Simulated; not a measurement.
# Relaxing 85GeO₂–15Li₂O (mol %) glass with density-functional theory

An 85GeO₂–15Li₂O (mol %) glass at 3.60 g/cm³. 78 atoms were melted at 4000 K with the pair potential of Pedone and co-workers (2006) and cooled to 300 K at 1000 K/ps. After that the atoms were relaxed with PBEsol in the fixed cell. At this density PBEsol finds a pressure of −3.3 GPa: the cell would rather shrink. The plots compare the cell that the potential left with the relaxed one, as smoothed shares.

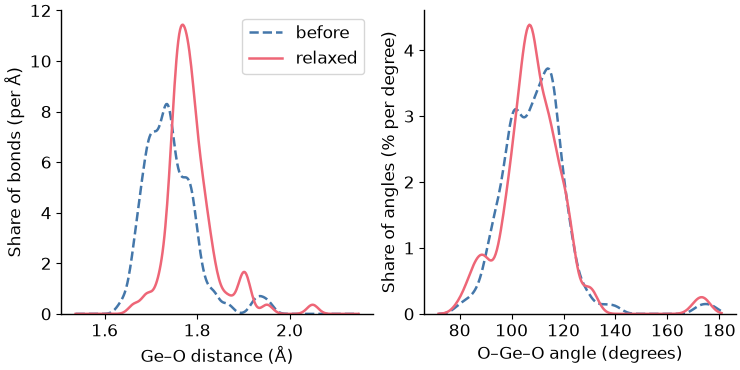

The mean Ge–O bond goes from 1.742 to 1.788 Å, and its spread from 0.058 to 0.055 Å. The O–Ge–O angles average 109.1° before and 108.9° after, with standard deviations of 12.9° and 13.8°. The relaxation frees 124 meV per atom; the start was a snapshot at 300 K, so about 39 meV of it is heat, and part of the first spread is thermal motion. Three of the 22 Ge atoms end with another number of O neighbours.

Unless a measurement is named, the values are calculated.

Run times and hardware (PBEsol, Li4Ge11O24, 78 atoms, k-mesh 1×1×1, cutoff 420 eV), all on 4 threads of Intel Xeon Platinum 8375C at 2.90GHz (Ice Lake), shared host:

| run | wall time |
| --- | --- |
| SCF | 8.2 s |
| relaxation of atoms | 3 min |
